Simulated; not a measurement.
## CuBiH3: single-point calculation

System: CuBiH3 (Pm-3m, 5 atoms in the cell).
Method: DFT, PBE, plane waves, PAW.

The structure was made by swapping elements on the sites of another compound; it need not be a known phase.

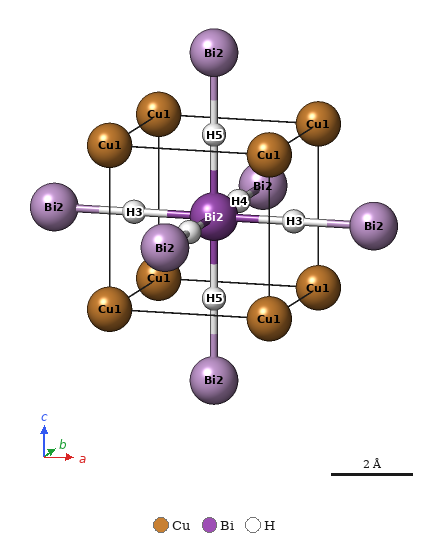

Figure 1. The structure as given in the input (ball-and-stick view of the cell of the calculation, seen slightly off an axis; neighbours outside the cell are drawn fainter; atoms are numbered from 1 in the order of the input). An atom can appear more than once, as a periodic image.

## The input
```yaml
crystal:
  lattice:
    - [4.1532678383, 0.0, 0.0]
    - [0.0, 4.1532678383, 0.0]
    - [0.0, 0.0, 4.1532678383]
  atoms:
    - { symbol: Cu, position: [0.0, 0.0, 0.0] }
    - { symbol: Bi, position: [0.5, 0.5, 0.5] }
    - { symbol: H, position: [0.0, 0.5, 0.5] }
    - { symbol: H, position: [0.5, 0.0, 0.5] }
    - { symbol: H, position: [0.5, 0.5, 0.0] }
basis:
  ecutwfc: 420
kpoints:
  mp_grid: { grid: [10, 10, 10] }
hamiltonian:
  xc: pbe
scf:
  occupation: { method: gaussian, width: 0.1 }
  max_iter: 80
output:
  forces: true
  eigenvalues: true
  stress: true
```

Launched with:
```bash
dft run input.yaml --threads 1 --pin off --max-ram 2560MiB --backend cpu --events-out ev --progress --plain --runs-dir out
```

## Log
```
Error: YAML parse error: error: line 19 column 3: unknown field `occupation`, expected one of max_iter, algorithm, n_extra_bands, self_checks, convergence, lower_state_search, omitted_lower_state_checks, lower_solution_reach, mixing, occupations, eigensolver, initial_density, exx
  --> <input>:19:3
   |
17 |   xc: pbe
18 | scf:
19 |   occupation: { method: gaussian, width: 0.1 }
   |   ^ unknown field `occupation`, expected one of max_iter, algorithm, n_extra_bands, self_checks, convergence, lower_state_search, omitted_lower_state_checks, lower_solution_reach, mixing, occupations, eigensolver, initial_density, exx
20 |   max_iter: 80
21 | output:
   |
```

## Outcome

```tsv
quantity	value
outcome	refused by the program
space group (tolerance 0.01 Å)	Pm-3m (221)
hardware	1 thread of Arm Neoverse V1, 24 GiB of memory available, shared host
```

## Diagnosis

The input was spoiled on purpose: a misspelt key (`scf.occupations`). The program refused the input: “YAML parse error: error: line 19 column 3: unknown field `occupation`, expected one of max_iter, algorithm, n_extra_bands, self_checks, convergence, lower_state_search, omitted_lower_state_checks, lower_solution_reach, mixing, occupations, eigensolver, initial_density, exx --> <input>:19:3 | 17 | xc: pbe 18 | scf: 19 …”

Cost: the run behind this (5 atoms in its input) lasted 0.02 s of wall time on one thread of Arm Neoverse V1. The machine was shared, so the time is rough. The program was a development build.
